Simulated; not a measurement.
# The band structure of 1T-SnI₂ monolayer in an electric field

1T-SnI₂ monolayer, a = 4.468 Å in the plane. Calculated with the PBE functional (a plane-wave cutoff of 420 eV and 12 × 12 × 1 k-points). The field stands at right angles to the layer. Each panel has its zero at its own valence-band top.

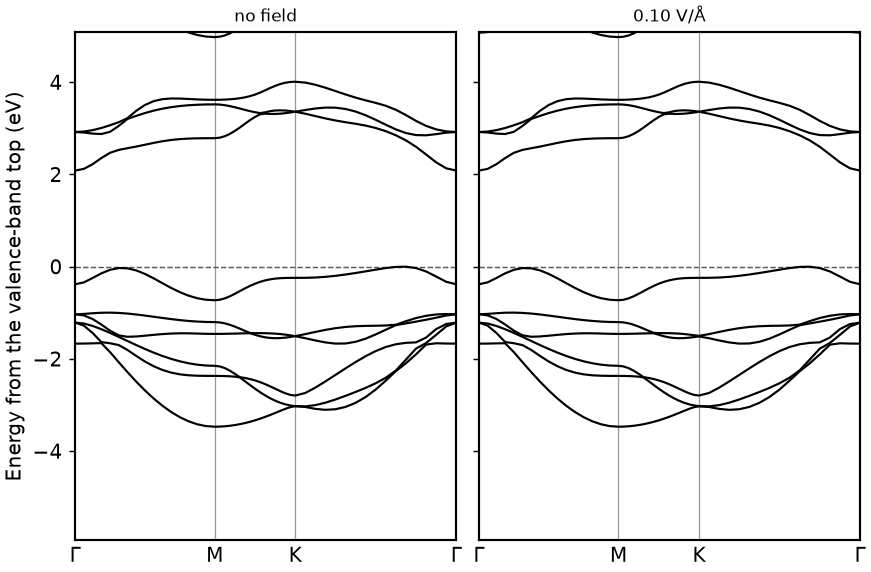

| field | gap on the path (eV) | smallest vertical gap (eV) | valence top | conduction bottom |
| --- | --- | --- | --- | --- |
| no field | 2.08 | 2.46 | between Γ and K (about 31 % of the way from Γ) | Γ |
| 0.10 V/Å | 2.08 | 2.46 | between Γ and K (about 31 % of the way from Γ) | Γ |

The gap on this path changes by less than 0.01 eV. Gaps from PBE tend to fall short of measured ones, often by a third or more. Spin–orbit coupling is left out.

Wall times of the underlying runs (PBE-D3(BJ), SnI2, 3 atoms, k-mesh 12×12×1, cutoff 420 eV), all on 2 threads of Arm Neoverse V1, shared host:

| run | wall time |
| --- | --- |
| SCF, bands and DOS | 24 s |
| SCF and bands | 24 s |
